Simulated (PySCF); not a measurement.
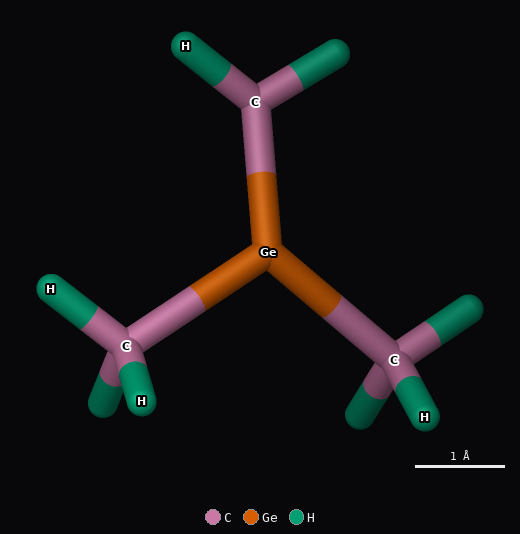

*The input geometry (stick view, seen at a tilt). Sticks mark near contacts.*

Bond lengths as drawn: C–Ge 1.82 to 1.99 Å and C–H 1.08 to 1.09 Å.

Geometry relaxation, with input and output: C₃H₈Ge

- system: C₃H₈Ge, SMILES [CH2]=[Ge]([CH3])[CH3]
- method: PBE0-D3(BJ)/ma-def2-SVP geometry optimisation, gas phase (PySCF 2.14.0)

## Input
```
{"job": {"xc": "PBE0", "basis": "ma-def2-SVP", "d3": "d3bj", "grid": 1, "kind": "geom"}, "charge": 0, "multiplicity": 1}
C     -1.490454     1.170062     0.436579
Ge    -0.141037    -0.045951     0.471041
C      1.762917     0.514550     0.361671
C     -0.344606    -1.844954    -0.350781
H     -1.335083     2.128473     0.908807
H     -2.508067     0.817265     0.512501
H      2.101494     0.433751    -0.668572
H      2.395431    -0.119255     0.977845
H      1.877027     1.543590     0.687471
H      0.092659    -1.836678    -1.346487
H      0.162516    -2.605344     0.237573
H     -1.393806    -2.110630    -0.432589
```

The first line tells a small driver script what to run in PySCF; the rest is the geometry in Å.

Launched with:
```bash
OMP_NUM_THREADS=1 python <driver script> task.json out
```

## Output
```
step   0  E = -2195.33708116  max force = 0.018902
step   1  E = -2195.34410105  max force = 0.004723
step   2  E = -2195.34439224  max force = 0.002768
step   3  E = -2195.34455474  max force = 0.001392
step   4  E = -2195.34465417  max force = 0.001343
step   5  E = -2195.34467922  max force = 0.000558
step   6  E = -2195.34468836  max force = 0.000241
optimisation converged
```

## Trajectory as extended XYZ (Å, eV, eV/Å), 7 frames, from step=0 to step=6
```
12
Properties=species:S:1:pos:R:3:forces:R:3 step=0 energy=-59738.16476
C    -1.4905    1.1701    0.4366    0.9532  -0.9720   0.4523
Ge   -0.1410   -0.0459    0.4710    0.0933   0.1850  -0.9361
C     1.7629    0.5145    0.3617   -0.9025  -0.2174   0.2650
C    -0.3446   -1.8450   -0.3508   -0.0127   0.7808   0.5611
H    -1.3351    2.1285    0.9088    0.1785   0.6337   0.0553
H    -2.5081    0.8173    0.5125   -0.5860  -0.2243  -0.2038
H     2.1015    0.4338   -0.6686    0.0656  -0.0636  -0.4523
H     2.3954   -0.1193    0.9778    0.2290  -0.2890   0.2642
H     1.8770    1.5436    0.6875    0.0173   0.4553   0.1482
H     0.0927   -1.8367   -1.3465    0.2075   0.0829  -0.3994
H     0.1625   -2.6053    0.2376    0.2302  -0.2863   0.2661
H    -1.3938   -2.1106   -0.4326   -0.4735  -0.0851  -0.0206
12
Properties=species:S:1:pos:R:3:forces:R:3 step=1 energy=-59738.35578
C    -1.4173    1.0255    0.8172   -0.1513   0.0345   0.2003
Ge   -0.0970   -0.0426    0.3287    0.0390   0.0450  -0.2242
C     1.7417    0.5538    0.2427    0.2429  -0.0328   0.0368
C    -0.3922   -1.7819   -0.4672    0.0627  -0.2358  -0.0266
H    -1.2252    2.0073    1.2524    0.0011   0.0884  -0.0050
H    -2.4492    0.6707    0.8420   -0.0787   0.0141  -0.0244
H     2.0965    0.5393   -0.8009   -0.0237   0.0030   0.0532
H     2.3974   -0.1103    0.8289   -0.0175   0.0382  -0.0339
H     1.8392    1.5768    0.6338   -0.0374  -0.0300  -0.0061
H    -0.0173   -1.7914   -1.5038   -0.0240   0.0056   0.0536
H     0.1505   -2.5613    0.0922   -0.0327   0.0245  -0.0421
H    -1.4613   -2.0376   -0.4762    0.0197   0.0455   0.0185
12
Properties=species:S:1:pos:R:3:forces:R:3 step=2 energy=-59738.36370
C    -1.4270    1.0298    0.8281    0.0959  -0.1270   0.0707
Ge   -0.0982   -0.0361    0.3130   -0.1016   0.1423  -0.1150
C     1.7533    0.5539    0.2426    0.0290  -0.0359   0.0400
C    -0.3918   -1.7911   -0.4713    0.0324  -0.0443   0.0391
H    -1.2359    2.0187    1.2532    0.0112   0.0069  -0.0264
H    -2.4631    0.6810    0.8447    0.0031   0.0060  -0.0259
H     2.1127    0.5482   -0.7978   -0.0131   0.0040  -0.0001
H     2.4053   -0.1136    0.8262   -0.0173  -0.0031   0.0015
H     1.8455    1.5730    0.6423   -0.0202   0.0031   0.0027
H    -0.0267   -1.8061   -1.5096   -0.0079   0.0118   0.0013
H     0.1530   -2.5677    0.0867   -0.0029   0.0133   0.0038
H    -1.4613   -2.0416   -0.4687   -0.0086   0.0228   0.0083
12
Properties=species:S:1:pos:R:3:forces:R:3 step=3 energy=-59738.36813
C    -1.4198    1.0222    0.8326    0.0451  -0.0555   0.0556
Ge   -0.0950   -0.0308    0.2883   -0.0540   0.0716  -0.0634
C     1.7591    0.5584    0.2444   -0.0493  -0.0372   0.0144
C    -0.3977   -1.7958   -0.4736    0.0275   0.0382   0.0416
H    -1.2275    2.0163    1.2470   -0.0005  -0.0234  -0.0272
H    -2.4584    0.6786    0.8399    0.0292   0.0115  -0.0176
H     2.1276    0.5661   -0.7920    0.0119   0.0060  -0.0165
H     2.4038   -0.1146    0.8280   -0.0015  -0.0169   0.0129
H     1.8400    1.5730    0.6570   -0.0047   0.0107   0.0044
H    -0.0468   -1.8213   -1.5157   -0.0014  -0.0059  -0.0216
H     0.1497   -2.5676    0.0868    0.0104  -0.0035   0.0162
H    -1.4691   -2.0362   -0.4533   -0.0129   0.0046   0.0012
12
Properties=species:S:1:pos:R:3:forces:R:3 step=4 energy=-59738.37083
C    -1.4187    1.0206    0.8459   -0.0096   0.0217   0.0096
Ge   -0.1028   -0.0125    0.2555    0.0497  -0.0502  -0.0266
C     1.7576    0.5492    0.2400   -0.0690   0.0444   0.0073
C    -0.3927   -1.7910   -0.4746   -0.0541   0.0644   0.0162
H    -1.2251    2.0210    1.2428   -0.0006  -0.0152  -0.0026
H    -2.4599    0.6868    0.8374    0.0147  -0.0027  -0.0007
H     2.1404    0.5712   -0.7910    0.0170   0.0011  -0.0065
H     2.3833   -0.1417    0.8233    0.0029  -0.0143   0.0116
H     1.8385    1.5563    0.6711    0.0399   0.0086   0.0015
H    -0.0580   -1.8323   -1.5216    0.0020  -0.0126  -0.0112
H     0.1668   -2.5476    0.0942    0.0105  -0.0041   0.0157
H    -1.4636   -2.0317   -0.4335   -0.0035  -0.0409  -0.0144
12
Properties=species:S:1:pos:R:3:forces:R:3 step=5 energy=-59738.37151
C    -1.4108    1.0162    0.8438   -0.0050   0.0139  -0.0008
Ge   -0.0973   -0.0137    0.2426   -0.0052  -0.0046   0.0113
C     1.7600    0.5572    0.2417   -0.0225  -0.0020  -0.0187
C    -0.4025   -1.7938   -0.4758    0.0005   0.0287  -0.0084
H    -1.2164    2.0159    1.2402   -0.0003   0.0048   0.0049
H    -2.4517    0.6831    0.8345   -0.0055  -0.0043   0.0016
H     2.1526    0.5844   -0.7859    0.0138  -0.0025   0.0052
H     2.3819   -0.1360    0.8271    0.0052  -0.0029   0.0012
H     1.8392    1.5625    0.6779    0.0071  -0.0054   0.0003
H    -0.0733   -1.8458   -1.5244    0.0022  -0.0140   0.0020
H     0.1578   -2.5478    0.0965    0.0035  -0.0032   0.0019
H    -1.4737   -2.0338   -0.4285    0.0061  -0.0085  -0.0004
12
Properties=species:S:1:pos:R:3:forces:R:3 step=6 energy=-59738.37176
C    -1.4144    1.0205    0.8446   -0.0014   0.0058   0.0012
Ge   -0.1013   -0.0104    0.2435    0.0038  -0.0045   0.0008
C     1.7582    0.5536    0.2395   -0.0110   0.0044  -0.0065
C    -0.4002   -1.7912   -0.4754   -0.0069   0.0124  -0.0039
H    -1.2195    2.0196    1.2427    0.0000   0.0007   0.0007
H    -2.4551    0.6866    0.8369   -0.0005  -0.0016   0.0001
H     2.1519    0.5777   -0.7878    0.0044  -0.0030   0.0019
H     2.3773   -0.1422    0.8251    0.0003  -0.0022   0.0010
H     1.8445    1.5586    0.6751    0.0039  -0.0024   0.0004
H    -0.0681   -1.8445   -1.5231    0.0026  -0.0048   0.0018
H     0.1625   -2.5422    0.0988    0.0021   0.0000   0.0023
H    -1.4699   -2.0378   -0.4304    0.0027  -0.0048   0.0002
```

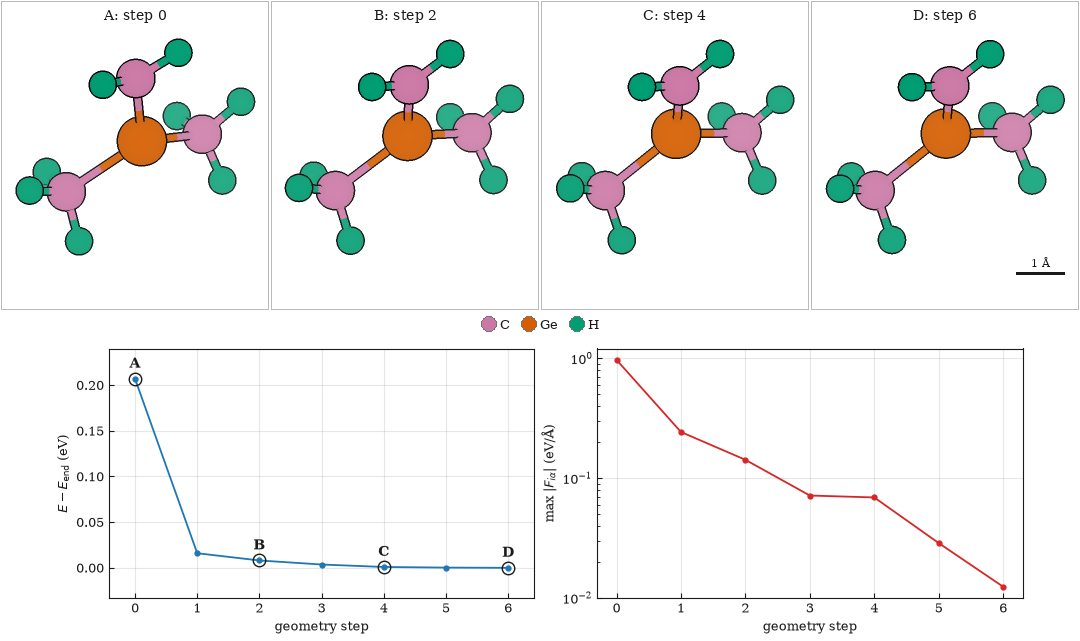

*Frames of the relaxation (ball-and-stick view, seen at a tilt) above the curves, on which the letters mark them (steps are counted from 0).*

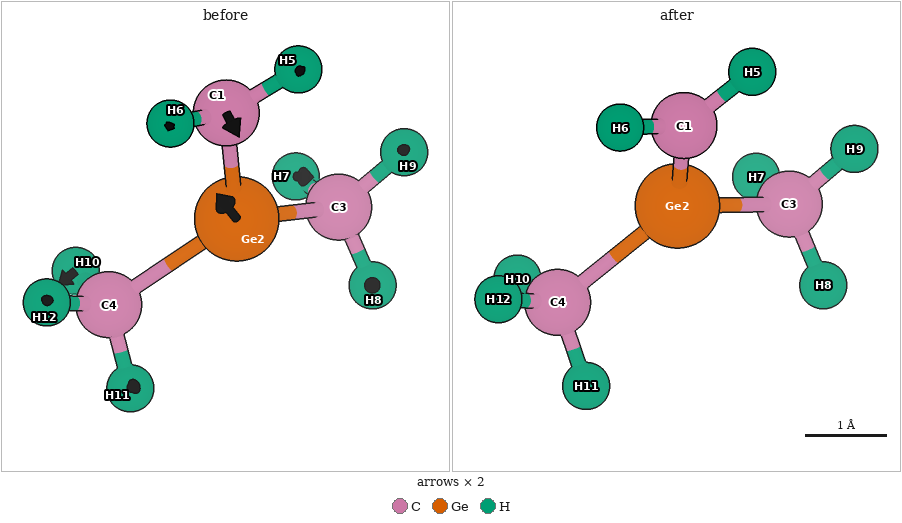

*Before (left) and after (right) the relaxation, at one scale (ball-and-stick view, seen at a tilt). The black arrows give the displacements, magnified 2 times.*

After 6 geometry steps the energy has fallen by 0.207 eV. The largest force component goes from 0.97 to 0.012 eV/Å. The atom that moves furthest after the best rigid fit is Ge2 (0.27 Å). By element the largest moves are Ge 0.27 Å, C 0.18 Å, H 0.15 Å. Among the contacts that change: Ge2–C3 1.988 → 1.943 Å, C1–Ge2 1.817 → 1.774 Å, C1–H5 1.080 → 1.093 Å, C3–H7 1.087 → 1.100 Å. Among the angles that change: C3–Ge2–C4 109.3° → 114.4°, H5–C1–H6 113.3° → 116.8°, Ge2–C1–H5 118.6° → 121.5°. (Atoms are counted from 1 in the order of the input.)

## Results in brief

```csv
quantity,value
outcome,converged
total energy,−2195.344688 hartree
dipole moment,2.07 D
point group,C2v
hardware,"1 CPU thread, shared host"
wall time,47 s
peak memory,0.56 GiB
```

Hardware used: one thread of Arm Neoverse V1. The machine was shared with other jobs.
